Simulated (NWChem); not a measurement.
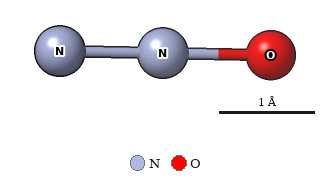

*The input geometry (ball-and-stick view, seen at an oblique angle).*

Bond lengths as drawn: N–N 1.12 Å and N–O 1.17 Å.

**Run report: N$_{2}$O, single-point calculation**

System: N$_{2}$O.
Method: B97-D/pcseg-1, RKS, dispersion own D2 (NWChem 7.3.0).

Input file:
```
START mol
memory 2200 mb

GEOMETRY units angstrom noautosym nocenter noautoz
  N        0.701620       2.386180       2.345980
  N        0.239160       1.928510       3.255410
  O       -0.246620       1.447760       4.210450
END

BASIS spherical bse
  * library pcseg-1
END

DFT
  xc becke97-d
  mult 1
  grid fine
  convergence energy 1e-08
  maxiter 100
  mulliken
  print low
END

TASK dft energy
```

Machine: 1 thread of Intel Xeon (Sapphire Rapids), 16 GiB of memory available, shared host.

Command:
```bash
nwchem mol.nw > mol.out
```

Log:
```
Northwest Computational Chemistry Package (NWChem) 7.3.0
             --------------------------------------------------------

           Job information
           ---------------

    nwchem branch   = 7.3.0
    use scalapack   = T
    input           = mol.nw
    prefix          = mol.
    data base       = ./mol.db
    status          = startup
    nproc           =        1

           Memory information
           ------------------

    heap     =     72089594 doubles =      550.0 Mbytes
    stack    =     72089599 doubles =      550.0 Mbytes
    global   =    144179200 doubles =     1100.0 Mbytes (distinct from heap & stack)
    total    =    288358393 doubles =     2200.0 Mbytes
    verify   = yes
    hardfail = no

           Directory information
           ---------------------

  0 permanent = .
  0 scratch   = .

                                NWChem Input Module
                                -------------------

 Scaling coordinates for geometry "geometry" by  1.889725989
 (inverse scale =  0.529177249)

                             Geometry "geometry" -> ""
                             -------------------------

 Output coordinates in angstroms (scale by  1.889725989 to convert to a.u.)

  No.       Tag          Charge          X              Y              Z
 ---- ---------------- ---------- -------------- -------------- --------------
    1 N                    7.0000     0.70162000     2.38618000     2.34598000
    2 N                    7.0000     0.23916000     1.92851000     3.25541000
    3 O                    8.0000    -0.24662000     1.44776000     4.21045000

      Atomic Mass
      -----------

      N                 14.003070
      O                 15.994910

 Effective nuclear repulsion energy (a.u.)      61.3477839306

            Nuclear Dipole moment (a.u.)
            ----------------------------
        X                 Y               Z
 ---------------- ---------------- ----------------
     8.7163611223    78.9620303575   137.7484200951

            XYZ format geometry
            -------------------
     3
 geometry
 N                     0.70162000     2.38618000     2.34598000
 N                     0.23916000     1.92851000     3.25541000
 O                    -0.24662000     1.44776000     4.21045000

 ==============================================================================
                                internuclear distances
 ------------------------------------------------------------------------------
       center one      |      center two      | atomic units |  angstroms
 ------------------------------------------------------------------------------
    2 N                |   1 N                |     2.11311  |     1.11821
    3 O                |   2 N                |     2.21929  |     1.17440
 ------------------------------------------------------------------------------
                         number of included internuclear distances:          2
 ==============================================================================

 ==============================================================================
                                 internuclear angles
 ------------------------------------------------------------------------------
        center 1       |       center 2       |       center 3       |  degrees
 ------------------------------------------------------------------------------
    1 N                |   2 N                |   3 O                |   179.99
 ------------------------------------------------------------------------------
                            number of included internuclear angles:          1
 ==============================================================================

 Summary of "ao basis" -> "" (spherical)
 ------------------------------------------------------------------------------
       Tag                 Description            Shells   Functions and Types
 ---------------- ------------------------------  ------  ---------------------
 *                          pcseg-1                   on all atoms

                                 NWChem DFT Module
                                 -----------------

                      Basis "ao basis" -> "ao basis" (spherical)
                      -----
  [basis functions not shown]

 Summary of "ao basis" -> "ao basis" (spherical)
 ------------------------------------------------------------------------------
       Tag                 Description            Shells   Functions and Types
 ---------------- ------------------------------  ------  ---------------------
 N                          pcseg-1                  6       14   3s2p1d
 O                          pcseg-1                  6       14   3s2p1d

  Caching 1-el integrals
   Time after variat. SCF:      0.1

     ---------------------------------------------
      Total Density - Mulliken Population Analysis
     ---------------------------------------------

    Atom       Charge   Shell Charges
 -----------   ------   -------------------------------------------------------
    1 N    7     7.33   2.00  0.94  0.88  2.26  1.21  0.04
    2 N    7     6.08   2.00  0.83  0.41  1.98  0.76  0.11
    3 O    8     8.59   2.00  0.94  0.94  2.96  1.73  0.02
   Time prior to 1st pass:      0.1

           Memory utilization after 1st SCF pass:
           Heap Space remaining (MW):       37.97            37967866
          Stack Space remaining (MW):       72.09            72089244

   convergence    iter        energy       DeltaE   RMS-Dens  Diis-err    time
 ---------------- ----- ----------------- --------- --------- ---------  ------
 d= 0,ls=0.0,diis     1   -184.4117990228 -2.46D+02  3.26D-02  1.15D+00     0.3
 d= 0,ls=0.0,diis     2   -184.1179288981  2.94D-01  2.22D-02  4.46D+00     0.4
 d= 0,ls=0.0,diis     3   -184.5239970490 -4.06D-01  5.00D-03  6.65D-02     0.6
 d= 0,ls=0.0,diis     4   -184.5246650536 -6.68D-04  4.78D-03  5.41D-02     0.7
 d= 0,ls=0.0,diis     5   -184.5260975883 -1.43D-03  2.36D-03  3.67D-02     0.9
  Resetting Diis
 d= 0,ls=0.0,diis     6   -184.5301005335 -4.00D-03  4.76D-05  2.07D-05     1.1
 d= 0,ls=0.0,diis     7   -184.5301026252 -2.09D-06  5.64D-05  7.40D-07     1.3
 d= 0,ls=0.0,diis     8   -184.5301012340  1.39D-06  4.38D-05  1.39D-05     1.4
 d= 0,ls=0.0,diis     9   -184.5301027047 -1.47D-06  3.14D-06  3.30D-08     1.6
 d= 0,ls=0.0,diis    10   -184.5301027060 -1.36D-09  1.24D-06  1.79D-08     1.8

         Total DFT energy =     -184.530102706044
      One electron energy =     -372.115672520230
           Coulomb energy =      148.451943879181
    Exchange-Corr. energy =      -22.214041836867
 Nuclear repulsion energy =       61.347783930577

    Dispersion correction =       -0.000116158705

 Numeric. integr. density =       22.000000036903

     Total iterative time =      1.7s

     ---------------------------------------------
      Total Density - Mulliken Population Analysis
     ---------------------------------------------

    Atom       Charge   Shell Charges
 -----------   ------   -------------------------------------------------------
    1 N    7     7.08   2.00  0.92  0.90  2.28  0.93  0.05
    2 N    7     6.61   1.99  0.88  0.36  2.51  0.75  0.12
    3 O    8     8.31   2.00  0.95  0.94  2.89  1.50  0.04

     -------------------------------------------
      Total Density - Lowdin Population Analysis
     -------------------------------------------

    Atom       Charge   Shell Charges
 -----------   ------   -------------------------------------------------------
    1 N    7     7.07   1.99  0.81  0.68  2.17  1.32  0.10
    2 N    7     6.80   1.98  0.67  0.38  2.27  1.25  0.26
    3 O    8     8.13   1.99  0.87  0.73  2.76  1.71  0.07

 Task  times  cpu:        1.8s     wall:        1.8s
 Total times  cpu:        1.8s     wall:        1.8s
```

Key numbers:

| quantity | value |
| --- | --- |
| outcome | converged |
| total energy | −184.530103 hartree |
| dispersion energy | −0.000116 hartree |
| wall time | 2.4 s |
| peak memory | 0.11 GiB |
